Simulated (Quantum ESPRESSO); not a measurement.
# Si/GaP(110) interfaces, stepped through the in-plane cubic lattice constant, part 4 of 10

What law, if any, do the results for Si/GaP(110) interfaces follow against the in-plane cubic lattice constant?

Quantum ESPRESSO 7.5; plane-wave DFT, LDA, GBRV ultrasoft pseudopotentials.

So far. Step 5 (Variable-cell relaxation, 5.332 Å):  The last row is no step: it is a fresh SCF in the final cell with a new plane-wave basis, +1 meV from the row before.

## (6) Ground state, 5.332 Å

Contents of m0.bulk.in:

```
&control
  prefix = 'm0.bulk'
  outdir = './out'
  pseudo_dir = './pseudo'
  calculation = 'scf'
  tprnfor = .true.
/
&system
  ibrav = 0
  nat = 4
  ntyp = 2
  ecutwfc = 40
  ecutrho = 200
  occupations = 'smearing'
  smearing = 'fd'
  degauss = 0.002
  nbnd = 28
/
&electrons
  conv_thr = 1e-09
  mixing_beta = 0.4
  electron_maxstep = 120
/
ATOMIC_SPECIES
  Ga  69.7230  ga_lda_v1.4.uspp.F.UPF
  P   30.9738  p_lda_v1.5.uspp.F.UPF
CELL_PARAMETERS angstrom
  5.33200000000000 0.00000000000000 0.00000000000000
  0.00000000000000 3.77029335700000 0.00000000000000
  0.00000000000000 0.00000000000000 3.84525569100000
ATOMIC_POSITIONS crystal
  Ga  -0.001531263300 0.000000000000 0.000000000000
  P   0.251531071700 0.500000000000 0.000000000000
  Ga  0.498469120500 0.500000000000 0.500000000000
  P   0.751531071200 0.000000000000 0.500000000000
K_POINTS automatic
  6 8 8 0 0 0
```

On the command line:

```sh
> OMP_NUM_THREADS=1 mpirun -n 4 pw.x -nk 4 -in m0.bulk.in > m0.bulk.out
```

Log:

```text
[banner, memory and clock lines left out]
Program PWSCF v.7.5 starts
[citation notice left out]

[...]
Message from routine setup:
[...]
bravais-lattice index     =            0
     lattice parameter (alat)  =      10.0760  a.u.
     unit-cell volume          =     521.6595 (a.u.)^3
     number of atoms/cell      =            4
     number of atomic types    =            2
     number of electrons       =        48.00
     number of Kohn-Sham states=           28
     kinetic-energy cutoff     =      40.0000  Ry
     charge density cutoff     =     200.0000  Ry
     scf convergence threshold =      1.0E-09
     mixing beta               =       0.4000
     number of iterations used =            8  plain     mixing
     Exchange-correlation=  SLA  PZ   NOGX NOGC
                           (   1   1   0   0   0   0   0)

[...]
PseudoPot. # 1 for Ga read from file:
     ./pseudo/ga_lda_v1.4.uspp.F.UPF
     Pseudo is Ultrasoft + core correction, Zval = 19.0
     Generated by new atomic code, or converted to UPF format
     Using radial grid of  871 points,  6 beta functions with:
                l(1) =   0
                l(2) =   0
                l(3) =   1
                l(4) =   1
                l(5) =   2
                l(6) =   2
     Q(r) pseudized with  8 coefficients,  rinner =    1.250   1.250   1.250
                                                       1.250   1.250

     PseudoPot. # 2 for P  read from file:
     ./pseudo/p_lda_v1.5.uspp.F.UPF
     Pseudo is Ultrasoft + core correction, Zval =  5.0
     Generated by new atomic code, or converted to UPF format
     Using radial grid of  903 points,  6 beta functions with:
                l(1) =   0
                l(2) =   0
                l(3) =   1
                l(4) =   1
                l(5) =   2
                l(6) =   2
     Q(r) pseudized with  8 coefficients,  rinner =    1.300   1.300   1.300
                                                       1.300   1.300

     atomic species   valence    mass     pseudopotential
     Ga               19.00    69.72300     Ga( 1.00)
     P                 5.00    30.97380     P ( 1.00)

      4 Sym. Ops. (no inversion) found

[...]
number of k points=   100  Fermi-Dirac smearing, width (Ry)=  0.0020

     Number of k-points >= 100: set verbosity='high' to print them.

     Dense  grid:    24857 G-vectors     FFT dimensions: (  45,  36,  36)

     Smooth grid:    17893 G-vectors     FFT dimensions: (  45,  30,  30)

     Check: negative core charge=   -0.000001

     Initial potential from superposition of free atoms

     starting charge      45.9997, renormalised to      48.0000
     Starting wfcs are   32 randomized atomic wfcs

     per-process dynamical memory:    48.6 Mb

     Self-consistent Calculation

     iteration #  1     ecut=    40.00 Ry     beta= 0.40
     Davidson diagonalization with overlap
     ethr =  1.00E-02,  avg # of iterations =  3.4

     total energy              =    -855.38899502 Ry
     estimated scf accuracy    <      14.26777309 Ry

     iteration #  2     ecut=    40.00 Ry     beta= 0.40
[...]
total energy              =    -861.05801785 Ry
     estimated scf accuracy    <       1.90407754 Ry

     iteration #  3     ecut=    40.00 Ry     beta= 0.40
[...]
total energy              =    -861.11913267 Ry
     estimated scf accuracy    <       0.20759788 Ry

     iteration #  4     ecut=    40.00 Ry     beta= 0.40
[...]
total energy              =    -861.18297847 Ry
     estimated scf accuracy    <       0.01031375 Ry

     iteration #  5     ecut=    40.00 Ry     beta= 0.40
[...]
total energy              =    -861.18567645 Ry
     estimated scf accuracy    <       0.00034303 Ry

     iteration #  6     ecut=    40.00 Ry     beta= 0.40
[...]
c_bands:  1 eigenvalues not converged
     c_bands:  1 eigenvalues not converged
     c_bands:  1 eigenvalues not converged
[...]
total energy              =    -861.18588512 Ry
     estimated scf accuracy    <       0.00022954 Ry

     iteration #  7     ecut=    40.00 Ry     beta= 0.40
[...]
total energy              =    -861.18592088 Ry
     estimated scf accuracy    <       0.00000521 Ry

     iteration #  8     ecut=    40.00 Ry     beta= 0.40
[...]
total energy              =    -861.18592434 Ry
     estimated scf accuracy    <       0.00000419 Ry

     iteration #  9     ecut=    40.00 Ry     beta= 0.40
[...]
total energy              =    -861.18592543 Ry
     estimated scf accuracy    <       0.00000003 Ry

     iteration # 10     ecut=    40.00 Ry     beta= 0.40
[...]
total energy              =    -861.18592549 Ry
     estimated scf accuracy    <          3.3E-09 Ry

     iteration # 11     ecut=    40.00 Ry     beta= 0.40
[...]
End of self-consistent calculation

     Number of k-points >= 100: set verbosity='high' to print the bands.

     the Fermi energy is     8.7878 ev

!    total energy              =    -861.18592549 Ry
     estimated scf accuracy    <          1.5E-10 Ry
     smearing contrib. (-TS)   =      -0.00000000 Ry
     internal energy E=F+TS    =    -861.18592549 Ry

     The total energy is F=E-TS. E is the sum of the following terms:
     one-electron contribution =    -783.47582952 Ry
     hartree contribution      =     408.80228445 Ry
     xc contribution           =    -107.48241341 Ry
     ewald contribution        =    -379.02996702 Ry

     convergence has been achieved in  11 iterations

     Forces acting on atoms (cartesian axes, Ry/au):

     atom    1 type  1   force =     0.00016565    0.00000000    0.00000000
     atom    2 type  2   force =    -0.00017463    0.00000000    0.00000000
     atom    3 type  1   force =     0.00017757    0.00000000    0.00000000
     atom    4 type  2   force =    -0.00016858    0.00000000    0.00000000

     Total force =     0.000343     Total SCF correction =     0.000043
     SCF correction compared to forces is large: reduce conv_thr to get better values

[...]
```

Run time: 37 s. Hardware: 4 MPI ranks of Arm Neoverse V1, shared host; peak memory 0.39 GiB.

Read from the output:

```
free energy                          : -11717.0314 eV
Fermi energy                         : 8.788 eV
valence top, on the run's zero       : 8.174 eV
conduction bottom, on the run's zero : 9.370 eV
gap by band count                    : 1.197 eV
```

## (7) Potential by pp.x, 5.332 Å

Contents of m0.bulk.pot.in:

```
&inputpp
  prefix = 'm0.bulk'
  outdir = './out'
  filplot = 'm0.bulk.pot.dat'
  plot_num = 11
/
```

On the command line:

```sh
> OMP_NUM_THREADS=1 mpirun -n 4 pp.x -in m0.bulk.pot.in > m0.bulk.pot.out
```

Log:

```text
[banner, memory and clock lines left out]
Program POST-PROC v.7.5 starts

          URL

     ./out/m0.bulk.save/

     IMPORTANT: XC functional enforced from input :
     Exchange-correlation= PZ
                           (   1   1   0   0   0   0   0)
     Any further DFT definition will be discarded
     Please, verify this is what you really want

     Check: negative core charge=   -0.000001

     Calling punch_plot, plot_num =  11
     Writing data to file  m0.bulk.pot.dat
     Message from routine chdens:
     namelist plot not found or invalid, exiting
```

Elapsed: 0.91 s, on 4 MPI ranks; peak memory 0.09 GiB; 3.2 s of CPU time.

Electrostatic potential energy of an electron; zero at the highest filled level of the SCF mesh. Table of potential energy, planar mean by z:

```csv
z (Å),"potential energy, planar mean (eV)"
0.0,-10.3
0.5,-4.56
1.0,-0.159
1.5,-5.92
2.0,-10.1
2.5,-3.28
3.0,-0.371
3.5,-7.21
```

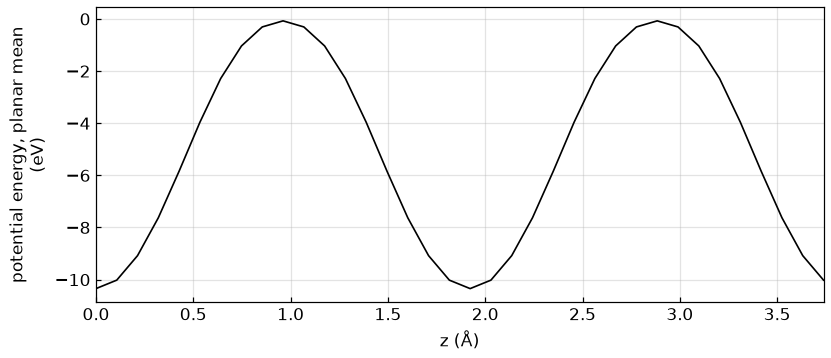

Potential energy, planar mean, plotted against z.

[end of part 4 of 10]

[Logs are printed without paths, hosts, clocks, repeated set-up lines and the standing remarks that a program may print on its own settings, such as how far it seeks lower states.]

[Hosts, paths, dates, database ids (printed as entryN), source tags and the programs' standing remarks are cut or masked in the printed files.]

[Maps of the electrostatic potential energy from the unnamed code leave out the sawtooth potential of an applied field or a dipole correction, so their vacuum need not be flat; planar profiles and work functions include it.]
